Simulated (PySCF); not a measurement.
# CH₈ClPSi₂: runs on many settings

Which settings matter for CH₈ClPSi₂ (`[SiH3]P[SiH2]CCl`)?

The runs use PySCF 2.14.0, with density-fitted response routines of our own; the level of theory stands in each step. All values are computed, except where a source is named. Atoms count from 0, in the outputs and in this text.

### Step 1. The starting structure

13 atoms, charge 0, multiplicity 1; geometry from: GFN2-xTB.

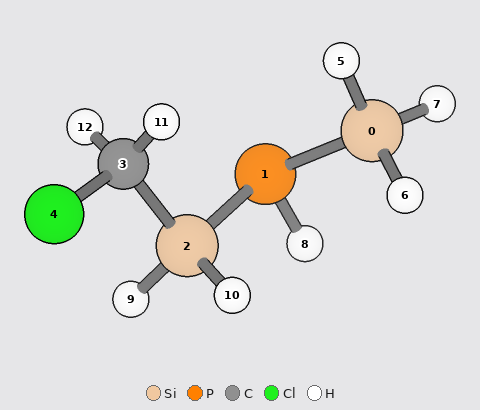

The starting geometry (silicon light orange, phosphorus orange, carbon grey, chlorine green, hydrogen white), atoms numbered.

### Step 2. Shielding tensors: PBE0/pcSseg-1

Job settings and geometry (Å):

```
{"job": {"kind": "nmr", "xc": "PBE0", "basis": "pcSseg-1"}, "charge": 0, "multiplicity": 1}
Si    -2.197582     0.365141     0.673943
P     -0.491821    -0.967412     1.232453
Si     0.872865    -0.814811    -0.528493
C      1.857277     0.800312    -0.265572
Cl     3.046103     0.992378    -1.576965
H     -1.740788     1.740254     0.875408
H     -2.639589     0.193649    -0.712910
H     -3.297077     0.040534     1.581320
H     -1.080799    -2.140491     0.810938
H      1.797228    -1.948933    -0.492123
H      0.225710    -0.742048    -1.843515
H      1.227008     1.687455    -0.283018
H      2.417076     0.794459     0.667416
```

Level: GIAO PBE0/pcSseg-1 NMR shielding, non-relativistic, gas phase.

Launch:

```bash
$ OMP_NUM_THREADS=1 python probes_run.py task.json out
```

One launch serves the whole session: the jobs run in the order shown.

Standard output:

```text
coarse grid: 12544 points
cycle   1  E = -1422.7790189934  dE =  1.044e-01  |g| = 2.278e-01  |ddm| = 3.194e+00
cycle   2  E = -1422.7855880943  dE = -6.569e-03  |g| = 1.809e-01  |ddm| = 5.703e-01
cycle   3  E = -1422.7939810325  dE = -8.393e-03  |g| = 3.139e-02  |ddm| = 2.794e-01
cycle   4  E = -1422.7941731236  dE = -1.921e-04  |g| = 1.308e-02  |ddm| = 4.871e-02
cycle   5  E = -1422.7942172612  dE = -4.414e-05  |g| = 3.699e-03  |ddm| = 1.585e-02
cycle   6  E = -1422.7942206290  dE = -3.368e-06  |g| = 1.046e-03  |ddm| = 4.416e-03
final grid: 101712 points
cycle   7  E = -1422.8210556787  dE = -1.947e-05  |g| = 5.436e-03  |ddm| = 2.034e-02
cycle   8  E = -1422.8210509344  dE =  4.744e-06  |g| = 6.640e-03  |ddm| = 9.525e-03
cycle   9  E = -1422.8210621370  dE = -1.120e-05  |g| = 7.884e-04  |ddm| = 5.849e-03
cycle  10  E = -1422.8210622616  dE = -1.246e-07  |g| = 1.395e-04  |ddm| = 9.117e-04
cycle  11  E = -1422.8210622669  dE = -5.304e-09  |g| = 2.761e-05  |ddm| = 2.208e-04
cycle  12  E = -1422.8210622671  dE = -2.235e-10  |g| = 6.452e-06  |ddm| = 4.983e-05
converged SCF energy = -1422.8210622671

GIAO shielding tensors (ppm)
atom      isotropic    diamagn.    paramagn.     s11        s22        s33       span
  0 Si     429.061     880.010    -450.948    389.975    434.165    463.044     73.070
  1 P      652.224     969.641    -317.418    590.618    619.950    746.103    155.485
  2 Si     387.654     880.040    -492.386    351.738    378.109    433.114     81.376
  3 C      156.897     251.750     -94.853    133.272    141.779    195.641     62.369
  4 Cl     910.783    1144.415    -233.633    809.887    818.756   1103.705    293.818
  5 H       27.794      29.652      -1.858     24.056     26.327     33.000      8.944
  6 H       27.465      29.159      -1.694     23.615     25.724     33.056      9.441
  7 H       27.497      28.683      -1.185     23.517     25.069     33.906     10.389
  8 H       31.405      31.085       0.320     25.172     27.666     41.377     16.205
  9 H       27.192      29.166      -1.974     23.294     26.030     32.252      8.958
 10 H       27.164      29.434      -2.270     23.390     26.546     31.556      8.166
 11 H       28.728      31.228      -2.499     21.956     29.152     35.077     13.121
 12 H       28.670      29.838      -1.168     22.083     29.282     34.645     12.562
```

Run time: 14 s. Hardware: 1 thread of AMD EPYC 9R14, shared host; peak memory 0.72 GiB.

Shifts follow as δ = σ(reference) − σ, with reference shieldings (ppm) from runs at the same level and on the same kind of geometry: 1H TMS 31.72, 13C TMS 186.9, 29Si TMS 349.2, 31P H3PO4 318.4, 35Cl HCl 950. The references are single molecules in the gas phase, so shifts against H2O, NH3, PH3, H3PO4 or CFCl3 are not on the usual liquid scales and can be off by tens of ppm. Atoms listed in one row are averaged.

| atoms | environment | σ (ppm) | δ (ppm) | δ scaled to CDCl3 |
| --- | --- | --- | --- | --- |
| C3 | sp3 CH2 bonded to Cl and Si | 156.9 | 30.0 | 27.4 |
| H9, H10 | hydrogen on a silicon bonded to C, P | 27.18 | 4.54 | – |
| H5, H6, H7 | hydrogen on a silicon bonded to P | 27.59 | 4.13 | – |
| H11, H12 | hydrogen on an sp3 CH2 bonded to Cl and Si | 28.70 | 3.02 | 2.95 |
| H8 | hydrogen on a phosphorus bonded to 2 Si | 31.40 | 0.31 | – |
| Si2 | silicon bonded to C, P, 2 H | 387.7 | -38.5 | – |
| Si0 | silicon bonded to P, 3 H | 429.1 | -79.9 | – |
| P1 | phosphorus bonded to 2 Si, H | 652.2 | -333.8 | – |
| Cl4 | chlorine bonded to C | 911 | 39 | – |

The scaled column applies a straight-line fit of computed shieldings to shifts measured in CDCl3, with any fitted terms for Cl, Br or S neighbours (root-mean-square error 0.16 ppm for H, 1.9 ppm for C).

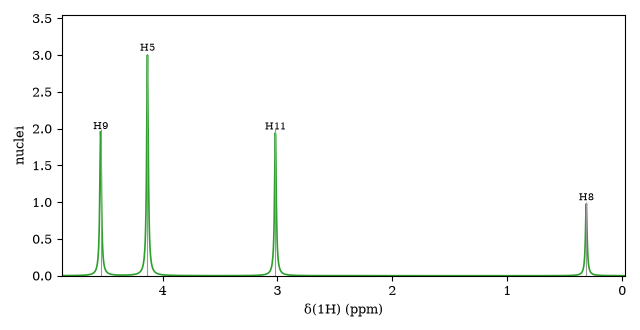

1H lines at the computed shifts, without couplings. Lines are broadened to a width of 0.02 ppm (Lorentzian).

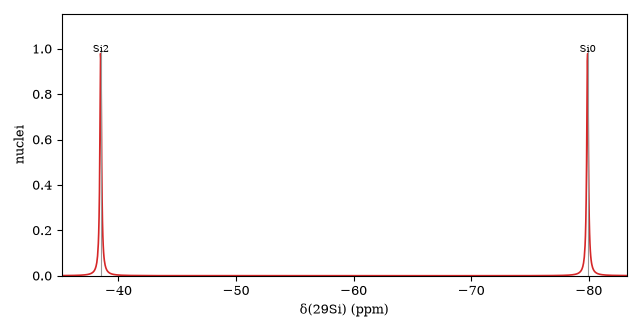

29Si lines at the computed shifts, without couplings. Lines are broadened to a width of 0.17 ppm (Lorentzian).

Charges from the same density, by scheme (e):

| atoms | Mulliken | IAO | Hirshfeld | ESP fit |
| --- | --- | --- | --- | --- |
| Si0 | 0.33 | 0.42 | 0.26 | 0.40 |
| P1 | -0.40 | -0.23 | -0.07 | -0.44 |
| Si2 | 0.49 | 0.59 | 0.28 | 0.46 |
| C3 | -0.50 | -0.53 | -0.13 | -0.40 |
| Cl4 | -0.16 | -0.10 | -0.07 | -0.15 |

Hirshfeld charges:

Si0 0.26; P1 -0.07; Si2 0.28; C3 -0.13; Cl4 -0.07; H5 -0.07; H6 -0.07; H7 -0.07; H8 -0.01; H9 -0.07; H10 -0.07; H11 0.05; H12 0.05

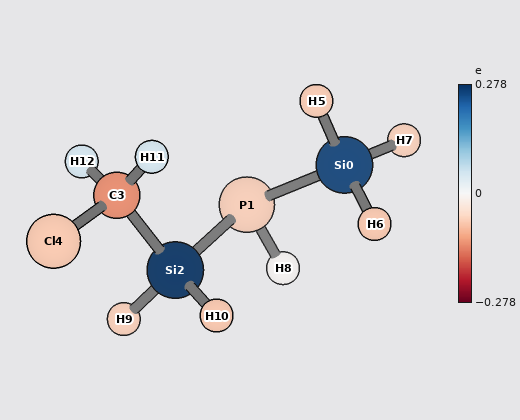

Hirshfeld charges, as colours on the atoms.

Mayer bond orders: Si0–P1 0.94, P1–Si2 0.96, Si2–C3 0.85, C3–Cl4 0.96.

### Step 3. Ultraviolet spectrum: PBE0/def2-SVPD

The job, as its differences from that of step 2:

```diff
@@ -1,2 +1,2 @@
-{"job": {"kind": "nmr", "xc": "PBE0", "basis": "pcSseg-1"}, "charge": 0, "multiplicity": 1}
+{"job": {"kind": "uv", "xc": "PBE0", "basis": "def2-SVPD", "nstates": 6, "ntriplets": 2}, "charge": 0, "multiplicity": 1}
 Si    -2.197582     0.365141     0.673943
```

With the program's defaults for keys left out, this is: TDDFT PBE0/def2-SVPD, vertical, gas phase, core orbitals frozen in the response.

Standard output:

```text
coarse grid: 12544 points
cycle   1  E = -1422.2656789541  dE =  7.422e-02  |g| = 1.991e-01  |ddm| = 4.043e+00
cycle   2  E = -1422.2715777501  dE = -5.899e-03  |g| = 1.488e-01  |ddm| = 7.204e-01
cycle   3  E = -1422.2782662391  dE = -6.688e-03  |g| = 3.057e-02  |ddm| = 3.076e-01
cycle   4  E = -1422.2785217939  dE = -2.556e-04  |g| = 1.421e-02  |ddm| = 7.129e-02
cycle   5  E = -1422.2785795063  dE = -5.771e-05  |g| = 2.960e-03  |ddm| = 2.273e-02
cycle   6  E = -1422.2785819724  dE = -2.466e-06  |g| = 8.781e-04  |ddm| = 6.332e-03
final grid: 101712 points
cycle   7  E = -1422.4364187403  dE = -1.531e-05  |g| = 4.946e-03  |ddm| = 5.606e-02
cycle   8  E = -1422.4364136990  dE =  5.041e-06  |g| = 6.555e-03  |ddm| = 1.542e-02
cycle   9  E = -1422.4364253269  dE = -1.163e-05  |g| = 5.586e-04  |ddm| = 8.699e-03
cycle  10  E = -1422.4364254165  dE = -8.958e-08  |g| = 9.271e-05  |ddm| = 9.778e-04
cycle  11  E = -1422.4364254193  dE = -2.795e-09  |g| = 3.020e-05  |ddm| = 2.528e-04
cycle  12  E = -1422.4364254196  dE = -3.320e-10  |g| = 5.821e-06  |ddm| = 6.955e-05
converged SCF energy = -1422.4364254196

Static polarisability (au): isotropic 110.677, principal 91.314 102.083 138.634

Singlet excitations
state   eV       nm        f      main configurations
  1   5.7987    213.8   0.00247   H->L 0.91
  2   6.1294    202.3   0.04773   H->L+1 0.91
  3   6.3867    194.1   0.06753   H->L+2 0.75, H-1->L 0.16
  4   6.5257    190.0   0.02153   H-1->L 0.65, H->L+2 0.10
  5   6.6289    187.0   0.01062   H->L+3 0.41, H->L+4 0.40
  6   6.7541    183.6   0.03450   H->L+4 0.44, H->L+3 0.44

Triplet excitations (Tamm-Dancoff, eV): 5.3093 5.4835
```

It took 15 s on 1 thread of AMD EPYC 9R14, shared host; peak memory 0.74 GiB.

Frontier orbitals and where they lie:

| orbital | eV | atoms |
| --- | --- | --- |
| HOMO−3 | -8.98 | P1 28 %, Si0 19 %, Si2 18 % |
| HOMO−2 | -8.63 | Cl4 78 %, C3 14 % |
| HOMO−1 | -8.10 | Cl4 53 %, C3 17 %, Si2 11 % |
| HOMO | -7.45 | P1 61 %, Si2 11 %, Si0 11 % |
| LUMO | -0.36 | P1 18 %, Cl4 16 %, Si2 15 % |
| LUMO+1 | -0.11 | Si0 24 %, P1 20 %, Si2 16 % |
| LUMO+2 | 0.01 | P1 26 %, Si0 23 %, Si2 16 % |

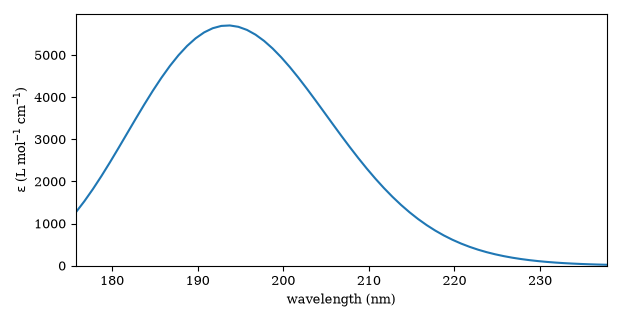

Absorption spectrum: each of the 6 states is a Gaussian band of 0.4 eV half-width at 1/e. Beyond the last state computed it falls off for lack of states.

Ground-state properties from the same run:

| property | computed |
| --- | --- |
| dipole moment (D) | 1.80 |
| polarisability (Å³) | 16.40 |
| HOMO–LUMO gap (eV) | 7.09 |
| −ε(HOMO) (eV) | 7.45 |

[end of part 1 of 2]
